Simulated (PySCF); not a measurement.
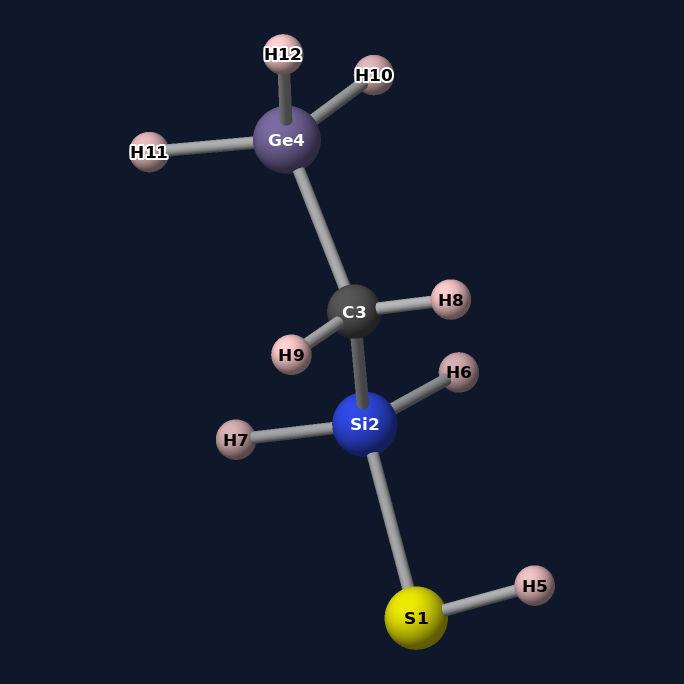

The geometry was computed by an optimisation with PBE0-D3(BJ)/def2-SVP. No frequency run is at hand to confirm it as a minimum. Level of theory: delta-SCF UKS SCAN, pcX-2 on the ionised atom, pcseg-1 elsewhere, spin-free X2C (PySCF 2.14.0).

Give the core-electron binding energies (to vacuum; p and d levels without spin–orbit splitting) of S1 1s, S1 2p, Si2 1s, Si2 2p, C3 1s.

```tsv
atom	level	binding energy (eV)
S1	1s	2477.0
S1	2p	169.6
Si2	1s	1846.9
Si2	2p	107.3
C3	1s	290.1
```

Timing: the PySCF run behind this (12 atoms in its input) needed 49 s (wall time) on one thread of Arm Neoverse N1, with a peak memory of 0.5 GiB. The host was shared, so the time is rough.
